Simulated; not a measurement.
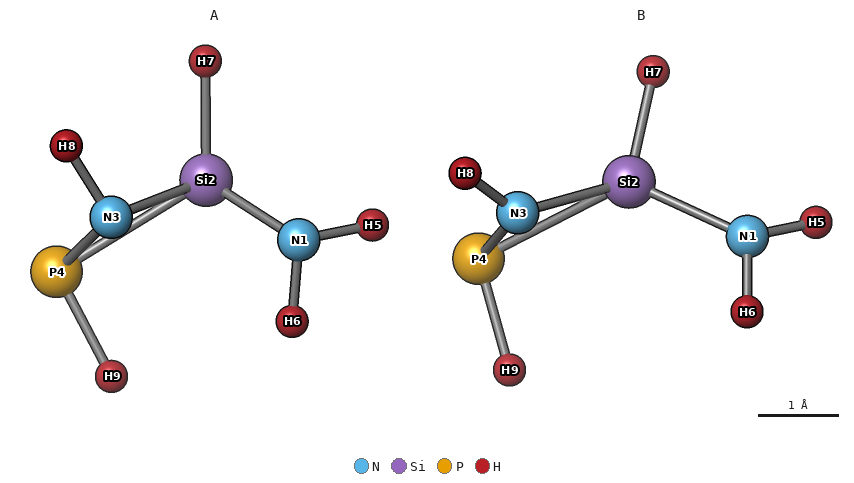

Two geometries of SiPN$_{2}$H$_{5}$, drawn at one scale. One is the start of a relaxation, the other its converged end. A ball-and-stick model, seen at a tilt.

The calculation used RKS PBE/def2-SVP. (no spin polarisation; force threshold 0.015 eV/Å; at most 40 steps)

Question: Which geometry has the lower energy?

Answer: Structure B is the relaxed one. The run was meant to prepare an end point of a later path (torsion) calculation, from a guessed geometry; whether the relaxed structure still is that end point isn't judged here. The atom that moves furthest after the best rigid fit is H8 (0.65 Å). By element the largest moves are H 0.65 Å, P 0.32 Å, N 0.28 Å, Si 0.23 Å. Near-neighbour distances that change, for instance: N3–P4 1.653 → 1.834 Å, N1–Si2 1.621 → 1.729 Å, N3–H8 1.084 → 1.023 Å, Si2–N3 1.676 → 1.717 Å. Bond angles that change, for instance: Si2–N3–H8 106.5° → 137.2°, N1–Si2–N3 92.5° → 115.7°, N3–Si2–H7 101.8° → 123.4°. The energy falls by 46.1 kcal/mol in 10 accepted moves (11 points after the start). The largest force component goes from 5.1 to 0.012 eV/Å. The line search rejected the trial step at point 5 of the run, counted from 0.

The PBE/def2-SVP relaxation behind this (9 atoms in its input) took 25 s of wall time on one thread of Intel Xeon Platinum 8488C (Sapphire Rapids), with a peak memory of 0.14 GiB. Launch command: `dft run input.yaml --threads 1 --pin off --max-ram 2048MiB --backend cpu --events-out ev --progress --plain --runs-dir out`. The host was shared with other jobs. The program was a development build.
